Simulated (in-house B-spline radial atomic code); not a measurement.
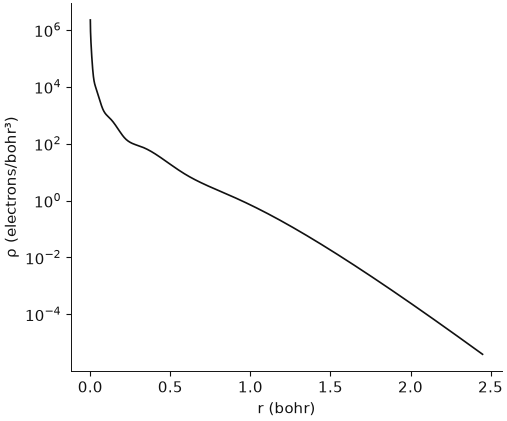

The Po¹⁷⁺ ion; electrons: [Kr] 4d10 4f14 5s2 5p5 (5p1/2: 2, 5p3/2: 3). Level of theory: Dirac-Hartree-Fock, average of configuration, Fermi nucleus, basis-set limit. Computed with an in-house B-spline radial code.

```
Z = 84
electrons = 67.0
configuration = 1s2 2s2 2p6 3s2 3p6 3d10 4s2 4p6 4d10 4f14 5s2 5p-2 5p+3
hamiltonian = dirac
method = hf
spin_polarised = False
nucleus = fermi
rms_radius = 5.5628
mass_number = 209
atomic_mass = 208.982430361
speed_of_light = 137.035999084
```

The plot shows the electron density ρ(r) on a logarithmic scale.

What does the plot show?

The density falls from 2.3×10⁶ electrons/bohr³ at the inner end (r = 0.00024 bohr) to 0.001 at r = 1.84 bohr, a common measure of the size of an atom or ion. The steps in the slope mark the shells; the radial density has its minima at 0.021, 0.085 and 0.24 bohr.

The run behind this needed 0.9 s (wall time) on one thread (processor not recorded).
